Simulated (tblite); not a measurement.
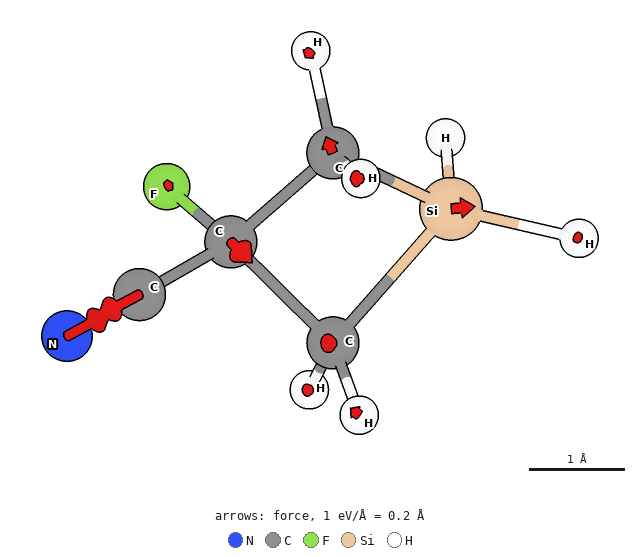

Starting geometry of C$_{4}$H$_{6}$FNSi with the computed forces as red arrows. Style: ball-and-stick. Shown at a tilt.

Method: GFN2-xTB geometry optimisation, gas phase in tblite. 

What follows when this structure is relaxed?

It isn't relaxed: the largest force vector, on the N atom, is 3.55 eV/Å. The final displacements have little in common with the starting forces (cosine between the two patterns 0.10). After 67 geometry steps the energy has fallen by 9.16 kcal/mol. The largest move after the best rigid fit is that of the N atom, 1.14 Å. Largest moves by element: N 1.14 Å, H 1.04 Å, C 0.64 Å, F 0.63 Å, Si 0.37 Å. Some distances before and after: C–C 1.587 → 1.543 Å, C–N 1.174 → 1.143 Å, C–Si 1.889 → 1.916 Å, C–F 1.363 → 1.387 Å. Among the angles between lasting bonds that change: C–C–C 93.9° → 100.6°, Si–C–H 112.8° → 119.5°, Si–C–H 113.7° → 119.4°. Among other motions, torsion angles change about C–C by about 45°, C–C by about 45°, C–Si by about 35°. Cost: 0.62 s on 1 thread of Arm Neoverse N1 (shared host).
